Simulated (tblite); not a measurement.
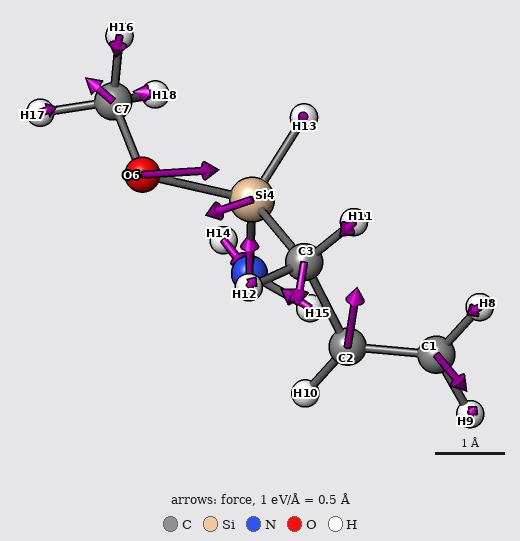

Starting geometry of C$_{4}$H$_{11}$NOSi with the computed forces as purple arrows. Style: ball-and-stick. Shown from a free direction.

Level of theory: tblite 0.8.0, GFN2-xTB geometry optimisation, gas phase. 

**Is this structure relaxed? If not, where do the atoms go?**

It isn't relaxed: the largest force vector, on the O atom, is 2.50 eV/Å. The final displacements have little in common with the starting forces (cosine between the two patterns 0.20). After 199 geometry steps the energy has fallen by 0.785 eV. The atom that moves furthest after the best rigid fit is an H atom (1.00 Å). Largest moves by element: H 1.00 Å, O 0.69 Å, N 0.52 Å, C 0.37 Å, Si 0.23 Å. Near-neighbour distances that change, for instance: O–Si 1.712 → 1.623 Å, N–Si 1.796 → 1.728 Å, C–Si 1.847 → 1.897 Å, C–C 1.517 → 1.482 Å. Among the angles between lasting bonds that change: Si–O–C 106.9° → 127.7°, C–C–C 116.0° → 125.1°, Si–N–H 111.4° → 119.3°. Among other motions, groups turn about C–O by about 75°, C–Si by about 40°, O–Si by about 25°. The run took 2.4 s on 1 thread of Arm Neoverse N1, with other jobs on the host.
